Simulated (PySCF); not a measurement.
C5H12N2OSi

Input file:

```
{"job": {"kind": "nmr", "xc": "PBE0", "basis": "pcSseg-1"}, "charge": 0, "multiplicity": 1}
C      3.191285    -0.127979    -0.442825
C      1.959835    -0.921770    -0.050110
O      1.990111    -2.091463     0.267955
N      0.819907    -0.198218    -0.090525
C     -0.483433    -0.738799     0.224881
C     -1.407712    -0.596338    -0.988483
N     -1.816859     0.795087    -1.022726
Si    -1.948924     1.528367     0.525885
C     -1.117813     0.045571     1.376489
H      3.128338     0.149932    -1.492887
H      3.267587     0.776560     0.155867
H      4.075544    -0.739402    -0.289639
H      0.838047     0.767015    -0.378714
H     -0.319111    -1.790863     0.475759
H     -0.874372    -0.856172    -1.908347
H     -2.263430    -1.276283    -0.885651
H     -2.362599     1.046085    -1.829611
H     -3.303366     1.763351     1.036746
H     -1.159519     2.764480     0.530846
H     -0.364013     0.297057     2.118618
H     -1.858422    -0.579276     1.873299
```

Launched as:

```sh
OMP_NUM_THREADS=1 python probes_run.py task.json out
```

Geometry: GFN2-xTB.

Level of theory: PySCF 2.14.0, PBE0/pcSseg-1, SCF density, gas phase, non-relativistic.

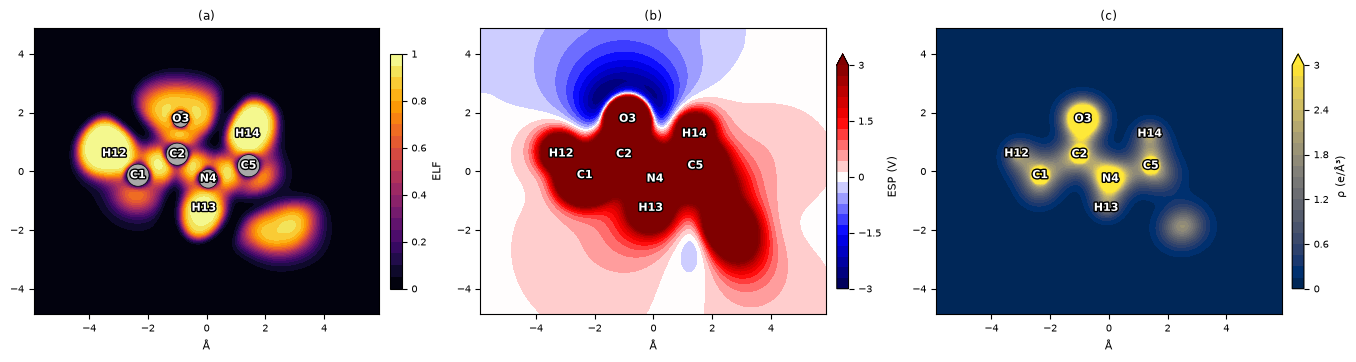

Figure 1. (a) electron localisation function; (b) electrostatic potential; (c) total electron density on the plane of atoms C2, C1 and H12. Grey discs cover the atomic cores in the ELF map.

> Interpret the plot.

The plane passes through C, O, N and H nuclei.
C–O (1.21 Å): ρ is about 3.3 e/Å³ halfway; the ELF peaks at about 0.85 between the atoms: a short, multiple covalent bond.
C–N (1.35 Å): ρ at the midpoint is about 2.4 e/Å³; the ELF peaks at about 0.90 between the atoms, as expected for localised, covalent bonding.
C–C (1.52 Å): ρ is about 1.7 e/Å³ halfway; the ELF peaks at about 0.95 between the atoms: localised, covalent bonding.
N–H (1.01 Å): ρ at the midpoint is about 2.9 e/Å³; the ELF climbs to about 1 towards the hydrogen, as it does in any bond to H (an ordinary covalent bond to hydrogen).
C–N (1.45 Å): the density is about 1.9 e/Å³ at the midpoint; the ELF peaks at about 0.95 between the atoms: localised, covalent bonding.
The ELF also peaks beside O3, away from the bonds: lone-pair regions.
In this plane, outside the dense part of the molecule, the potential is most negative (−2.7 V) near O3.

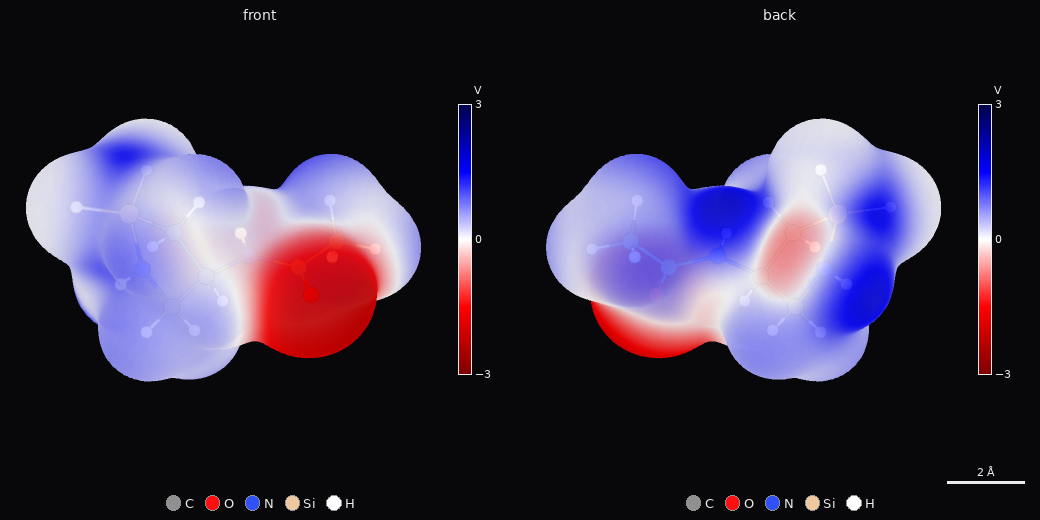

Figure 2. The molecular electrostatic potential painted on the density surface at 0.002 e/bohr³, seen from the front and from behind; the colour scale runs from red (negative) to blue (positive).

> Describe the electrostatic potential map.

The most negative region (about −2.2 V) lies over O3, the most positive (about +1.8 V) over H13 and H17. O3 is a likely acceptor of a hydrogen bond.

Cost: the PBE0/pcSseg-1 NMR shielding run behind this (21 atoms in its input) took 1.7 min of wall time on one thread of Arm Neoverse N1, with a peak memory of 1 GiB. The host was shared, so the time is rough.
